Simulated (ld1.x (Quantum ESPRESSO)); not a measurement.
# A PAW potential for beryllium, from input to tests

Task: generate the file, and judge it by its errors in other configurations, its logarithmic derivatives, its ghosts and its cutoff.

Program: ld1.x (Quantum ESPRESSO) 7.5. Reference atom: PBE, scalar-relativistic, spherical and spin-unpolarised. All values are calculated.

## Step 1: The atom and the settings

Typed settings, in words:

* element: beryllium (Be, Z = 4)
* type: PAW
* frozen core: none
* valence charge: 4
* reference configuration: 1s2 2s1.75 2p0.25
* partial waves: 1s (bound): rcut 0.70, rcutus 0.85 bohr; 2s (bound): rcut 0.70, rcutus 0.85 bohr; 2p (bound): rcut 3.25, rcutus 4.50 bohr; 2p channel at 0.65 Ry: rcut 3.25, rcutus 4.50 bohr; 3d channel at -0.05 Ry: rcut 2.65, rcutus 3.65 bohr
* local potential: all-electron potential smoothed inside 1.65 bohr (lloc = -2)
* core correction: not asked for
* augmentation charge: PSQ, inside the norm-conserving radii

## Step 2: Generation

Contents of Be.in:

```
 &input
   title='Be', zed=4., rel=1, dft='PBE', iswitch=3,
   config='[He] 2s1.75 2p0.25 3d-2',
   nld=3, rlderiv=4.90, eminld=-10.0, emaxld=5.0, deld=0.04
 /
 &inputp
   pseudotype=3, lpaw=.true., tm=.true., lloc=-2, rcloc=1.65,
   nlcc=.false.,
   which_augfun='PSQ', rmatch_augfun_nc=.true.,
   file_pseudopw='Be.UPF', file_wfcaegen='ae.wfc', file_wfcncgen='nc.wfc', file_beta='beta', file_chi='chi', file_wfcusgen='us.wfc'
 /
5
1S  1  0   2.00   0.00  0.70  0.85  0.0
2S  2  0   1.75   0.00  0.70  0.85  0.0
2P  2  1   0.25   0.00  3.25  4.50  0.0
2P  2  1   0.00   0.65  3.25  4.50  0.0
3D  3  2  -2.00  -0.05  2.65  3.65  0.0
 &test
   configts(1)='1s2 2s1.75 2p0.25'
 /
```

Launch:

```bash
$ ld1.x < Be.in > Be.out
```

Output in Be.out (without the banner and most projector matrices):

```text
     Program LD1 v.7.5

     !!!!!!!!!!!!!!!!!!! WARNING !!!!!!!!!!!!!!!!!!!!!!!
     Message from routine ld1_readin:
     US requires at least two energies per channel 3D
     !!!!!!!!!!!!!!!!!!!!!!!!!!!!!!!!!!!!!!!!!!!!!!!!!!!
     --------------------------- All-electron run ----------------------------

     Be
     scalar relativistic calculation

     atomic number is  4.00
     dft =PBE   lsd =0 sic =0 latt =0  beta=0.20 tr2=1.0E-14
     Exchange-correlation= PBE
                           (   1   4   3   4   0   0   0)
     mesh =1041 r(mesh) = 100.85720 a.u. xmin = -7.00 dx = 0.01250
     1 Ry =  13.60569312 eV, c = 137.03599908

     n l     nl                  e(Ry)          e(Ha)          e(eV)
     1 0     1S 1( 2.00)        -7.8345        -3.9173      -106.5945
     2 0     2S 1( 1.75)        -0.4238        -0.2119        -5.7656
     2 1     2P 1( 0.25)        -0.1590        -0.0795        -2.1631

     final scf error:  9.7E-15 reached in  20 iterations

     Etot =     -29.199858 Ry,     -14.599929 Ha,    -397.284312 eV

     Ekin =      29.068317 Ry,      14.534158 Ha,     395.494595 eV
     Encl =     -67.107241 Ry,     -33.553621 Ha,    -913.040531 eV
     Eh   =      14.254965 Ry,       7.127483 Ha,     193.948682 eV
     Exc  =      -5.415899 Ry,      -2.707949 Ha,     -73.687058 eV

     normalization and overlap integrals

     s(1S/1S) =  1.000000  <r> =   0.4207  <r2> =    0.2415  r(max) =   0.2661
     s(2S/2S) =  1.000000  <r> =   2.5935  <r2> =    8.0812  r(max) =   2.0415
     s(2P/2P) =  1.000000  <r> =   3.1906  <r2> =   13.0153  r(max) =   2.2846

     ------------------------ End of All-electron run ------------------------

     --------------------- Generating PAW atomic setup --------------------

      Generating local potential from pseudized AE potential:
      Matching radius rcloc =   1.6500
      Enforcing V''(0)=0 (lloc=-2)

      Local pseudo, rcloc= 1.630 Estimated cut-off energy=    10.81 Ry

      Computing core charge for PAW:
      Integrated core pseudo-charge :   0.00
      Wfc-us  1S rcutus= 0.851  Estimated cut-off energy=    70.99 Ry
      Wfc-us  2S rcutus= 0.851  Estimated cut-off energy=   154.16 Ry
      Wfc-us  2P rcutus= 4.544  Estimated cut-off energy=     3.88 Ry
      Wfc-us  2P rcutus= 4.544  Estimated cut-off energy=     3.65 Ry
      Wfc-us  3D rcutus= 3.628  Estimated cut-off energy=     7.74 Ry

     Required augmentation: PSQ   radius:    4.500000

     Q pseudized with Bessel functions
     Expected ecutrho=     583.2294 due to l1=  0   l2=  1

     Estimated PAW energy =  -29.199859 Ryd

     The PAW screened D coefficients
   -10.48861    -2.15470     0.00000     0.00000     0.00000
    -2.15470    -1.35768     0.00000     0.00000     0.00000
     0.00000     0.00000    -0.09651    -0.00965     0.00000
     0.00000     0.00000    -0.00965     0.10588     0.00000
     0.00000     0.00000     0.00000     0.00000    -0.00038

     The PAW descreened D coefficients (US)
    -9.80276    -2.25441     0.00000     0.00000     0.00000
    -2.25441    -1.45724     0.00000     0.00000     0.00000
     0.00000     0.00000     0.28363     0.33268     0.00000
     0.00000     0.00000     0.33268     0.36318     0.00000
     0.00000     0.00000     0.00000     0.00000    -0.00226

     ------------------- End of pseudopotential generation -------------------

     [... the all-electron block is printed once more ...]


     Computing logarithmic derivative in   4.92821

       Warning: n=1, l=0 expected 0 nodes, found 1
       Setting wfc to zero for this iteration
       (This warning will only be printed once per wavefunction)

     Computing logarithmic derivative in   4.92821
     Computing the partial wave expansion
     R is outside the sphere for l=    0 j= 0.00
     R is outside the sphere for l=    0 j= 0.00
     R is outside the sphere for l=    1 j= 0.00
     R is outside the sphere for l=    1 j= 0.00
     R is outside the sphere for l=    2 j= 0.00

     ---------------------- Testing the pseudopotential ----------------------

     Be
     scalar relativistic calculation

     atomic number is  4.00   valence charge is  4.00
     dft = SLA  PW   PBX  PBC   lsd =0 sic =0 latt =0  beta=0.20 tr2=1.0E-14
     mesh =1041 r(mesh) = 100.85720 xmin = -7.00 dx = 0.01250

     n l     nl             e AE (Ry)        e PS (Ry)    De AE-PS (Ry)
     1 0     1S   1( 2.00)       -7.83455       -7.83448       -0.00007
     2 0     2S   1( 1.75)       -0.42376       -0.42376       -0.00000
     2 1     2P   1( 0.25)       -0.15899       -0.15898       -0.00000

     eps = 3.3E-16  iter =  6

     Etot =     -29.199858 Ry,     -14.599929 Ha,    -397.284312 eV
     Etotps =   -29.199860 Ry,     -14.599930 Ha,    -397.284332 eV

     Ekin =      29.068943 Ry,      14.534471 Ha,     395.503116 eV
     Encl =     -67.107972 Ry,     -33.553986 Ha,    -913.050477 eV
     Ehrt =      14.255131 Ry,       7.127565 Ha,     193.950934 eV
     Ecxc =      -5.415961 Ry,      -2.707981 Ha,     -73.687905 eV

     ---------------------- End of pseudopotential test ----------------------
```

Wall time 3.1 s (1 thread of Neoverse-V1, shared host). (Generation and the later configuration tests together.)

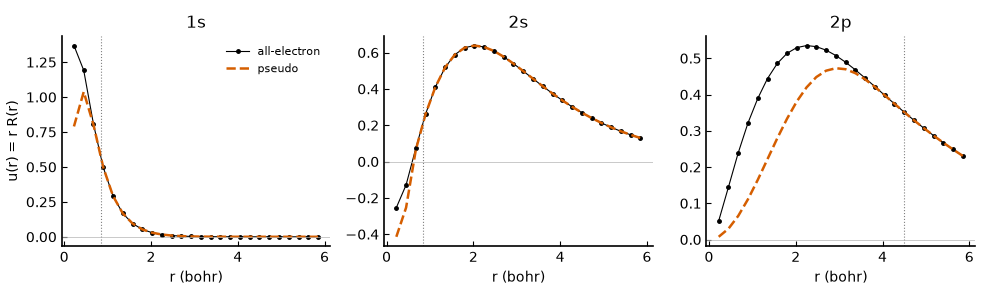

All-electron and pseudo partial waves (1s, 2s, 2p), with the matching radii dotted. The curves join 26 sampled radii.

## Step 3: Configuration tests

Contents of Be.test.in:

```
 &input
   title='Be', zed=4., rel=1, dft='PBE', iswitch=2,
   config='[He] 2s1.75 2p0.25 3d-2'
 /
 &test
   file_pseudo='Be.UPF', nconf=8,
   configts(1)='1s2 2s1.75 2p0.25',
   configts(2)='1s2 2s2 2p0',
   configts(3)='1s2 2s1 2p0',
   configts(4)='1s2 2s0 2p0',
   configts(5)='1s2 2s1 2p1',
   configts(6)='1s2 2s0 2p2',
   configts(7)='1s1 2s2 2p0',
   configts(8)='1s2 2s0 2p1'
 /
```

Launch:

```bash
$ ld1.x < Be.test.in > Be.test.out
```

Be.test.out, the pseudopotential blocks, each with the warnings that came before it:

```text
     Warning: n=1, l=0 expected 0 nodes, found 1
     ---------------------- Testing the pseudopotential ----------------------

     Be
     scalar relativistic calculation

     atomic number is  4.00   valence charge is  4.00
     dft =SLA  PW   PBX  PBC   lsd =0 sic =0 latt =0  beta=0.20 tr2=1.0E-14
     mesh =1041 r(mesh) = 100.85720 xmin = -7.00 dx = 0.01250

     n l     nl             e AE (Ry)        e PS (Ry)    De AE-PS (Ry)
     1 0     1S   1( 2.00)       -7.83455       -7.83448       -0.00007
     2 0     2S   1( 1.75)       -0.42376       -0.42376       -0.00000
     2 1     2P   1( 0.25)       -0.15899       -0.15898       -0.00000

     eps = 7.8E-17  iter =  6

     Etot =     -29.199858 Ry,     -14.599929 Ha,    -397.284312 eV
     Etotps =   -29.199860 Ry,     -14.599930 Ha,    -397.284332 eV

     Ekin =      29.068943 Ry,      14.534471 Ha,     395.503116 eV
     Encl =     -67.107972 Ry,     -33.553986 Ha,    -913.050477 eV
     Ehrt =      14.255131 Ry,       7.127565 Ha,     193.950934 eV
     Ecxc =      -5.415961 Ry,      -2.707981 Ha,     -73.687905 eV

     ---------------------- End of pseudopotential test ----------------------

     ---------------------- Testing the pseudopotential ----------------------

     Be
     scalar relativistic calculation

     atomic number is  4.00   valence charge is  4.00
     dft =SLA  PW   PBX  PBC   lsd =0 sic =0 latt =0  beta=0.20 tr2=1.0E-14
     mesh =1041 r(mesh) = 100.85720 xmin = -7.00 dx = 0.01250

     n l     nl             e AE (Ry)        e PS (Ry)    De AE-PS (Ry)
     1 0     1S   1( 2.00)       -7.80651       -7.80581       -0.00070
     2 0     2S   1( 2.00)       -0.41231       -0.41222       -0.00009
     2 1     2P   1( 0.00)       -0.14836       -0.14830       -0.00005

     eps = 3.7E-15  iter =  6

     Etot =     -29.265949 Ry,     -14.632974 Ha,    -398.183519 eV
     Etotps =   -29.265946 Ry,     -14.632973 Ha,    -398.183483 eV
     dEtot_ae =      -0.066090 Ry
     dEtot_ps =      -0.066086 Ry,   Delta E=      -0.000004 Ry

     Ekin =      29.139967 Ry,      14.569984 Ha,     396.469454 eV
     Encl =     -67.308389 Ry,     -33.654195 Ha,    -915.777290 eV
     Ehrt =      14.342684 Ry,       7.171342 Ha,     195.142157 eV
     Ecxc =      -5.440208 Ry,      -2.720104 Ha,     -74.017804 eV

     ---------------------- End of pseudopotential test ----------------------

     BEWARE! Errors in PS-KS equations
     Warning: n=2, l=0 expected 1 nodes, found 2
     Warning: n=2, l=1 expected 0 nodes, found 2
     ---------------------- Testing the pseudopotential ----------------------

     Be
     scalar relativistic calculation

     atomic number is  4.00   valence charge is  4.00
     dft =SLA  PW   PBX  PBC   lsd =0 sic =0 latt =0  beta=0.20 tr2=1.0E-14
     mesh =1041 r(mesh) = 100.85720 xmin = -7.00 dx = 0.01250

     n l     nl             e AE (Ry)        e PS (Ry)    De AE-PS (Ry)
     1 0     1S   1( 2.00)       -8.65727       -8.65636       -0.00091
     2 0     2S   1( 1.00)       -1.00697       -1.00669       -0.00028
     2 1     2P   1( 0.00)       -0.71855       -0.71855        0.00000

     eps = 9.2E-15  iter = 60

     Etot =     -28.563987 Ry,     -14.281994 Ha,    -388.632847 eV
     Etotps =   -18.319407 Ry,      -9.159704 Ha,    -249.248233 eV
     dEtot_ae =       0.635871 Ry
     dEtot_ps =      10.880453 Ry,   Delta E=     -10.244582 Ry

     Ekin =     -18.319407 Ry,      -9.159704 Ha,    -249.248233 eV
     Encl =       0.000000 Ry,       0.000000 Ha,       0.000000 eV
     Ehrt =       0.000000 Ry,       0.000000 Ha,       0.000000 eV
     Ecxc =       0.000000 Ry,       0.000000 Ha,       0.000000 eV

     ---------------------- End of pseudopotential test ----------------------

     BEWARE! Errors in PS-KS equations
     ---------------------- Testing the pseudopotential ----------------------

     Be
     scalar relativistic calculation

     atomic number is  4.00   valence charge is  4.00
     dft =SLA  PW   PBX  PBC   lsd =0 sic =0 latt =0  beta=0.20 tr2=1.0E-14
     mesh =1041 r(mesh) = 100.85720 xmin = -7.00 dx = 0.01250

     n l     nl             e AE (Ry)        e PS (Ry)    De AE-PS (Ry)
     1 0     1S   1( 2.00)       -9.72259       -9.70737       -0.01522  !
     2 0     2S   1( 0.00)       -1.53571       -1.53571        0.00000
     2 1     2P   1( 0.00)       -1.27415       -1.27415        0.00000

     eps = 5.4E-24  iter = 58

     Etot =     -27.244797 Ry,     -13.622399 Ha,    -370.684352 eV
     Etotps =   -19.414744 Ry,      -9.707372 Ha,    -264.151050 eV
     dEtot_ae =       1.955061 Ry
     dEtot_ps =       9.785116 Ry,   Delta E=      -7.830055 Ry

     Ekin =     -19.414744 Ry,      -9.707372 Ha,    -264.151050 eV
     Encl =       0.000000 Ry,       0.000000 Ha,       0.000000 eV
     Ehrt =       0.000000 Ry,       0.000000 Ha,       0.000000 eV
     Ecxc =       0.000000 Ry,       0.000000 Ha,       0.000000 eV

     ---------------------- End of pseudopotential test ----------------------

     ---------------------- Testing the pseudopotential ----------------------

     Be
     scalar relativistic calculation

     atomic number is  4.00   valence charge is  4.00
     dft =SLA  PW   PBX  PBC   lsd =0 sic =0 latt =0  beta=0.20 tr2=1.0E-14
     mesh =1041 r(mesh) = 100.85720 xmin = -7.00 dx = 0.01250

     n l     nl             e AE (Ry)        e PS (Ry)    De AE-PS (Ry)
     1 0     1S   1( 2.00)       -7.91087       -7.91253        0.00166
     2 0     2S   1( 1.00)       -0.45311       -0.45325        0.00014
     2 1     2P   1( 1.00)       -0.18631       -0.18635        0.00004

     eps = 4.0E-15  iter = 13

     Etot =     -29.000445 Ry,     -14.500222 Ha,    -394.571149 eV
     Etotps =   -29.000408 Ry,     -14.500204 Ha,    -394.570657 eV
     dEtot_ae =       0.199414 Ry
     dEtot_ps =       0.199451 Ry,   Delta E=      -0.000038 Ry

     Ekin =      28.855713 Ry,      14.427856 Ha,     392.601972 eV
     Encl =     -66.527796 Ry,     -33.263898 Ha,    -905.156777 eV
     Ehrt =      14.021701 Ry,       7.010851 Ha,     190.774963 eV
     Ecxc =      -5.350026 Ry,      -2.675013 Ha,     -72.790815 eV

     ---------------------- End of pseudopotential test ----------------------

     ---------------------- Testing the pseudopotential ----------------------

     Be
     scalar relativistic calculation

     atomic number is  4.00   valence charge is  4.00
     dft =SLA  PW   PBX  PBC   lsd =0 sic =0 latt =0  beta=0.20 tr2=1.0E-14
     mesh =1041 r(mesh) = 100.85720 xmin = -7.00 dx = 0.01250

     n l     nl             e AE (Ry)        e PS (Ry)    De AE-PS (Ry)
     1 0     1S   1( 2.00)       -8.00017       -8.00372        0.00355
     2 0     2S   1( 0.00)       -0.48384       -0.48402        0.00018
     2 1     2P   1( 2.00)       -0.21601       -0.21592       -0.00009

     eps = 7.2E-15  iter = 18

     Etot =     -28.732990 Ry,     -14.366495 Ha,    -390.932239 eV
     Etotps =   -28.732776 Ry,     -14.366388 Ha,    -390.929327 eV
     dEtot_ae =       0.466869 Ry
     dEtot_ps =       0.467084 Ry,   Delta E=      -0.000215 Ry

     Ekin =      28.574789 Ry,      14.287395 Ha,     388.779810 eV
     Encl =     -65.790519 Ry,     -32.895259 Ha,    -895.125607 eV
     Ehrt =      13.757199 Ry,       6.878600 Ha,     187.176228 eV
     Ecxc =      -5.274245 Ry,      -2.637122 Ha,     -71.759758 eV

     ---------------------- End of pseudopotential test ----------------------

     BEWARE! Errors in PS-KS equations
     ---------------------- Testing the pseudopotential ----------------------

     Be
     scalar relativistic calculation

     atomic number is  4.00   valence charge is  4.00
     dft =SLA  PW   PBX  PBC   lsd =0 sic =0 latt =0  beta=0.20 tr2=1.0E-14
     mesh =1041 r(mesh) = 100.85720 xmin = -7.00 dx = 0.01250

     n l     nl             e AE (Ry)        e PS (Ry)    De AE-PS (Ry)
     1 0     1S   1( 1.00)      -11.12149      -15.13846        4.01697  !
     2 0     2S   1( 2.00)       -1.32596       -1.25936       -0.06661  !
     2 1     2P   1( 0.00)       -1.03401       -1.03401        0.00000

     eps = 3.3E-15  iter =157

     Etot =     -19.837384 Ry,      -9.918692 Ha,    -269.901353 eV
     Etotps =   -17.657175 Ry,      -8.828588 Ha,    -240.238105 eV
     dEtot_ae =       9.362475 Ry
     dEtot_ps =      11.542685 Ry,   Delta E=      -2.180210 Ry

     Ekin =     -17.657175 Ry,      -8.828588 Ha,    -240.238105 eV
     Encl =       0.000000 Ry,       0.000000 Ha,       0.000000 eV
     Ehrt =       0.000000 Ry,       0.000000 Ha,       0.000000 eV
     Ecxc =       0.000000 Ry,       0.000000 Ha,       0.000000 eV

     ---------------------- End of pseudopotential test ----------------------

     BEWARE! Errors in PS-KS equations
     ---------------------- Testing the pseudopotential ----------------------

     Be
     scalar relativistic calculation

     atomic number is  4.00   valence charge is  4.00
     dft =SLA  PW   PBX  PBC   lsd =0 sic =0 latt =0  beta=0.20 tr2=1.0E-14
     mesh =1041 r(mesh) = 100.85720 xmin = -7.00 dx = 0.01250

     n l     nl             e AE (Ry)        e PS (Ry)    De AE-PS (Ry)
     1 0     1S   1( 2.00)       -8.69537       -9.69112        0.99574  !
     2 0     2S   1( 0.00)       -1.01051       -1.01051        0.00000
     2 1     2P   1( 1.00)       -0.72432       -0.72992        0.00560  !

     eps = 3.9E-33  iter = 33

     Etot =     -28.276661 Ry,     -14.138331 Ha,    -384.723579 eV
     Etotps =   -20.112155 Ry,     -10.056078 Ha,    -273.639810 eV
     dEtot_ae =       0.923197 Ry
     dEtot_ps =       9.087705 Ry,   Delta E=      -8.164508 Ry

     Ekin =     -20.112155 Ry,     -10.056078 Ha,    -273.639810 eV
     Encl =       0.000000 Ry,       0.000000 Ha,       0.000000 eV
     Ehrt =       0.000000 Ry,       0.000000 Ha,       0.000000 eV
     Ecxc =       0.000000 Ry,       0.000000 Ha,       0.000000 eV

     ---------------------- End of pseudopotential test ----------------------
```

4 tests gave no usable energy difference (1s2 2s1 2p0; 1s2 2s0 2p0; 1s1 2s2 2p0; 1s2 2s0 2p1).

Excitation and ionisation energies from 1s2 2s1.75 2p0.25, with the error of the potential.

```tsv
valence configuration	charge	ΔE all-electron (eV)	error AE − PS (meV)
1s2 2s2 2p0	0	-0.899	-0.1
1s2 2s1 2p1	0	2.713	-0.5
1s2 2s0 2p2	0	6.352	-2.9
```

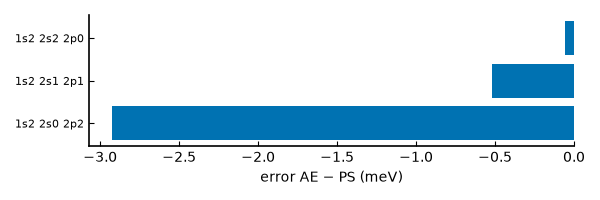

Error of the potential in each test configuration.

## Step 4: Scattering by logarithmic derivatives

Taken from the files of the generation run. The phase is arctan(r·u′/u) with u = r·R, unwrapped, with energies in Ry. A pole is an energy at which the radial function vanishes at the test radius. The pseudo phase is shifted by a multiple of π to meet the all-electron one at the reference energy. Levels narrower than the energy grid can be missing from the poles. Left out: d, where the overlap operator is not positive , so their phases aren't trusted. The last column is the largest difference on the grid between −1 and +1 Ry.

```tsv
channel	radius (bohr)	reference (Ry)	poles AE	poles PS	window around the reference with phases within 0.05 rad (Ry)	largest difference near zero (rad)
s	4.93	-0.42	-0.36, 1.16, 3.58	-0.36, 1.16, 3.59	below 5.0	0.001
p	4.93	-0.16	-0.05, 1.25, 3.40	-0.05, 1.22, 3.23	below 1.6	0.006
```

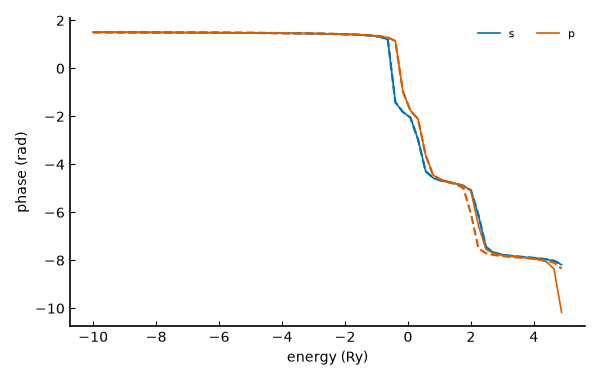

Phases by channel: all-electron solid, pseudo dashed.

## Step 5: Plane-wave convergence, by spherical Bessel functions

A separate test, outside the generator: the pseudo-atom's Hamiltonian at the reference potential is diagonalised in spherical Bessel functions j_l(qr) that vanish at 20 bohr, with q² up to the cutoff.

No cutoffs are read. The overlap operator is not positive in d (lowest eigenvalue -9.466), so the test is not defined there. The ghost test is not conclusive.

## Step 6: What came out

| quantity | value |
| --- | --- |
| cutoffs | not determined |
| bound ghosts | not determined |
| largest test error (AE − PS) | -2.9 meV, for 1s2 2s0 2p2 (4 tests unsolved) |
| largest phase difference near zero energy, channels read | 0.006 rad |
| lowest eigenvalue of the overlap (Bessel basis) | -9.466 (d) |
| density cutoff estimated by the generator | 583 Ry |

**Reading.** The overlap operator is not positive definite in d, so a plane-wave run would break down once the basis is large enough. The worst unpolarised test, 1s2 2s0 2p2, is off by 2.9 meV on 6.4 eV; by total energies transferability rates as very good where solved. Of the tests 4 gave no usable energy difference, which is a warning in itself. No cutoffs are read. Ghosts could not be judged. Near zero energy the phases of the channels with partial waves that could be evaluated agree within 0.006 rad. All of this concerns the isolated atom, not yet a solid.
